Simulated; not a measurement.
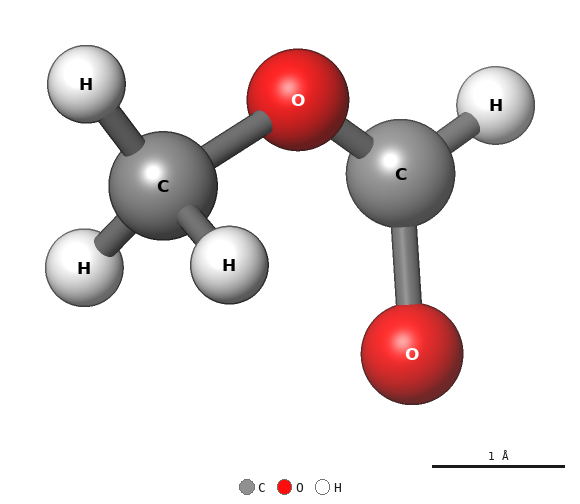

State: charge +1, doublet. Geometry: a fixed input geometry, not necessarily a minimum. Basis: def2-SVP. Computed at fixed atoms with the program. R, U and RO name restricted, unrestricted and restricted open-shell orbitals; core potentials come with def2 and Stuttgart sets past Kr, some runs use density fitting (about 1 meV), and each entry rests on the lowest determinant that the runs found.

```xyz
8
charge 1, multiplicity 2
C     0.3480    0.8249    0.1426
O    -0.7581    0.8908    0.9596
O     0.6202   -0.0950   -0.4797
C    -0.1626   -1.3425   -0.4978
H     0.9505    1.7082    0.1270
H     0.3331   -2.0195   -1.1635
H    -0.1950   -1.7288    0.5114
H    -1.1594   -1.1044   -0.8415
```

Give total energies (hartree), correlation energies and ⟨S²⟩ of the determinant for U-MP2 (4 frozen); UHF.

| method | energy (Eh) | correlation (mEh) | ⟨S²⟩ |
| --- | --- | --- | --- |
| UHF | -227.2573 | – | 0.76 |
| U-MP2 (4 frozen) | -227.8280 | -570.7 | 0.76 |
